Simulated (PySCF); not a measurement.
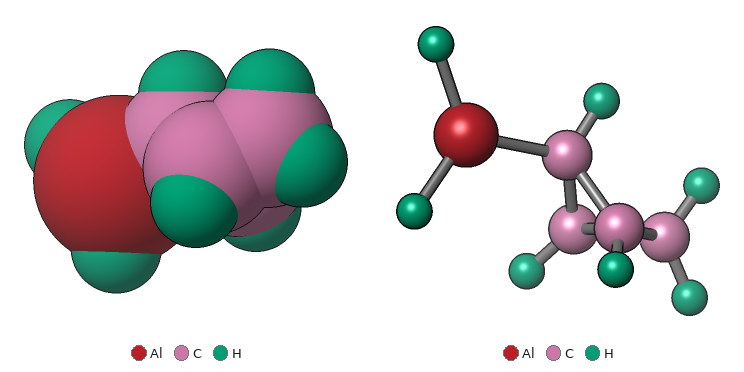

Both panels show the same species.

Describe the molecule.

Formula C₄H₇Al. SMILES: `[AlH2][C@@H]1[C@H]2C[C@@H]12`. The point group is Cs. Coordination, clear cases only: 1 Al trigonal planar.

More results for the same structure follow; atom numbers are the same in all pictures, views and colours differ. Computed geometry: PBE0-D3(BJ)/def2-SVP optimisation. No frequency run is at hand to confirm it as a minimum.

## Geometry

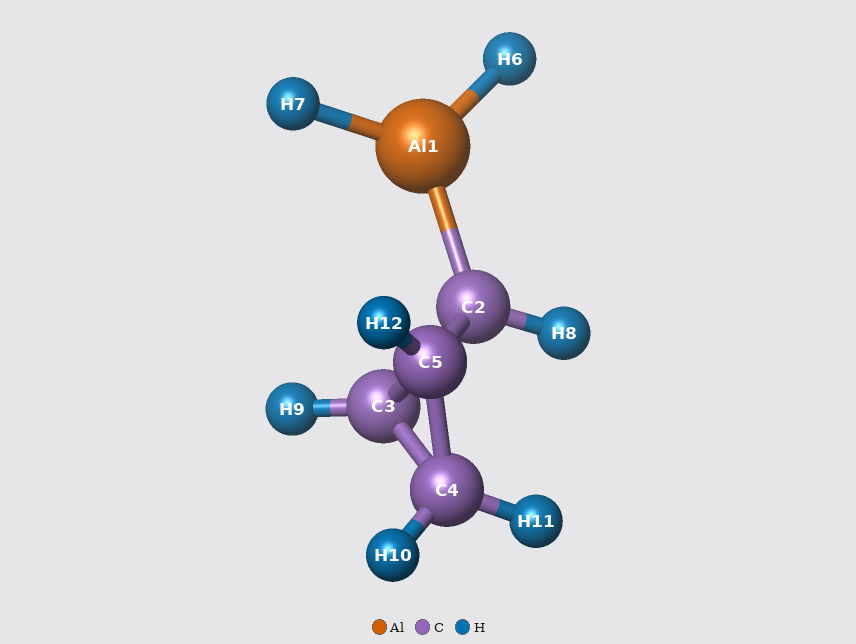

No frequency run is at hand to confirm it as a minimum.

Which atoms are bonded, and how long are the bonds?

```json
{"bond": "Al1–C2", "length (Å)": "1.952"}
{"bond": "Al1–H6", "length (Å)": "1.591"}
{"bond": "Al1–H7", "length (Å)": "1.594"}
{"bond": "C2–C3", "length (Å)": "1.509"}
{"bond": "C2–C5", "length (Å)": "1.510"}
{"bond": "C2–H8", "length (Å)": "1.105"}
{"bond": "C3–C4", "length (Å)": "1.494"}
{"bond": "C3–C5", "length (Å)": "1.464"}
{"bond": "C3–H9", "length (Å)": "1.090"}
{"bond": "C4–C5", "length (Å)": "1.494"}
{"bond": "C4–H10", "length (Å)": "1.097"}
{"bond": "C4–H11", "length (Å)": "1.101"}
{"bond": "C5–H12", "length (Å)": "1.089"}
```

## Electronic properties

No frequency run is at hand to confirm it as a minimum. Properties computed with OPBE/pcSseg-2, gas phase (PySCF 2.14.0).

Estimate the dipole moment.

Answer. 0.73 D.

What is the HOMO energy (Kohn–Sham orbital)?

Answer. −5.87 eV.

Give the HOMO–LUMO gap at this level.

Answer. 3.96 eV.

## Quadrupole coupling

No frequency run is at hand to confirm it as a minimum. Electric field gradients from the ground-state density, PBE0/STO-3G (PySCF 2.14.0), non-relativistic apart from any core potentials.

Give the largest field-gradient component, the quadrupole coupling constant and the asymmetry for 27Al at Al1 (Q = 146.6 mb), 2H at H6 (Q = 2.86 mb), 2H at H7 (Q = 2.86 mb).

```csv
atom,V_zz (a.u.),e²qQ/h (MHz),η
Al1,1.256,43.3,0.13
H6,0.073,0.049,0.15
H7,0.072,0.048,0.15
```

## NMR shielding

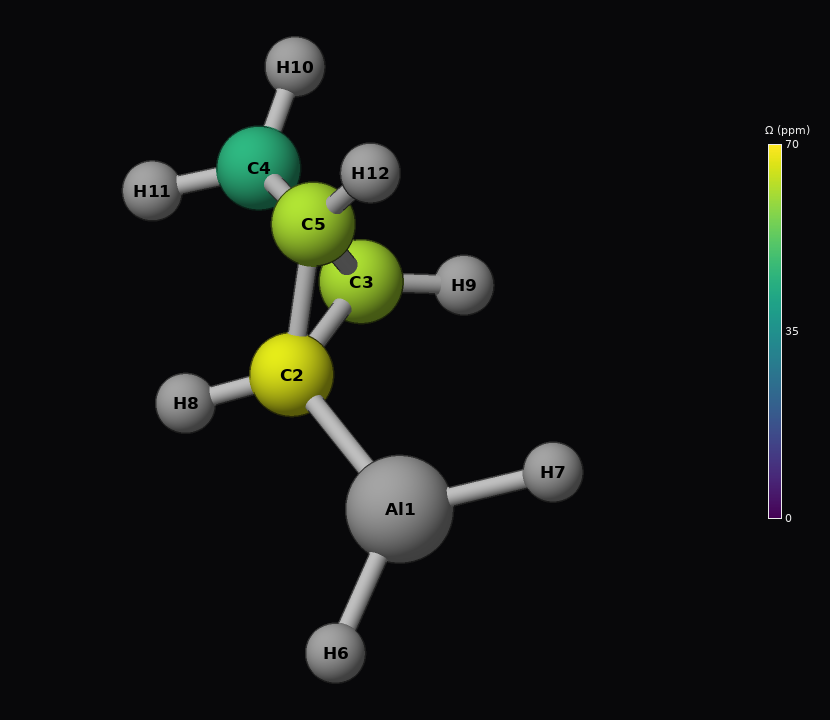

The C atoms are coloured by the span of their shielding tensor. No frequency run is at hand to confirm it as a minimum. Method: GIAO HF/pcSseg-2 NMR shielding, non-relativistic, gas phase (PySCF 2.14.0). Principal shieldings σ11 ≤ σ22 ≤ σ33, span Ω = σ33 − σ11, skew κ = 3(σiso − σ22)/Ω.

Give the shielding tensors of the C atoms.

```tsv
atom	σ11	σ22	σ33	σiso	Ω	κ
C2	131.1	163.0	197.5	163.9	66.4	0.04
C3, C5	158.9	211.2	220.0	196.7	61.2	−0.71
C4	139.6	144.8	184.6	156.3	44.9	0.77
```

Shieldings and span in ppm.

## Charges

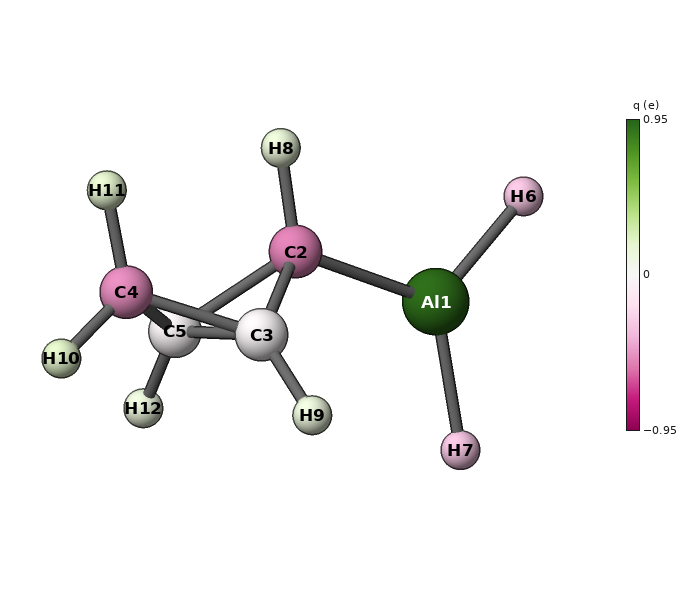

Atoms are coloured by their ESP-fitted charges. No frequency run is at hand to confirm it as a minimum. Level of theory: PBE0/6-31G, gas phase (PySCF 2.14.0).

Give the ESP-fitted charges atom by atom.

```tsv
atom	value (e)
Al1	0.91
C2	−0.53
C3	−0.03
C4	−0.50
C5	−0.03
H6	−0.31
H7	−0.31
H8	0.15
H9	0.13
H10	0.21
H11	0.19
H12	0.13
```

Wall time of the runs with 12 atoms in the input: PBE0/STO-3G NMR shielding, 1.4 s; PBE0/6-31G NMR shielding, 2.7 s; HF/pcSseg-2 NMR shielding, 10 s; PBE0-D3(BJ)/def2-SVP geometry optimisation, 14 s; OPBE/pcSseg-2 NMR shielding, 27 s. They ran on one thread of AMD EPYC 9R45. The times give a sense of scale, and aren't a controlled comparison. The hosts were shared with other jobs, which can slow a run.
